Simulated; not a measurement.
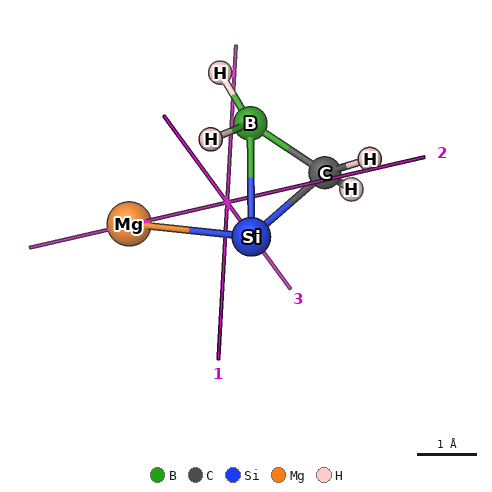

The three principal axes of inertia are drawn and numbered. Distant atoms are faded towards the background colour. State: charge +1, singlet. The geometry was computed by an optimisation with PBE0-D4/def2-TZVP. No frequency run is at hand to confirm it as a minimum. Masses are those of the most abundant isotopes; constants are for the rigid equilibrium geometry.

Question: Which line is the a axis (least moment of inertia), which b and which c?

Answer: a is line 2, b is line 1, c is line 3; the moments are 62.0, 149, 187 u Å².

Question: What kind of rotor is it, and what are its rotational constants in MHz?

Answer: An asymmetric top (C1): A = 8152, B = 3403, C = 2698 MHz. Ray's parameter κ is −0.74, nearer the prolate limit.

Cost: the PBE0-D4/def2-TZVP run behind this (8 atoms in its input) took 33 s of wall time on 2 threads of Intel Xeon Platinum 8259CL. The host was shared, so the time is rough. The program was a development build.
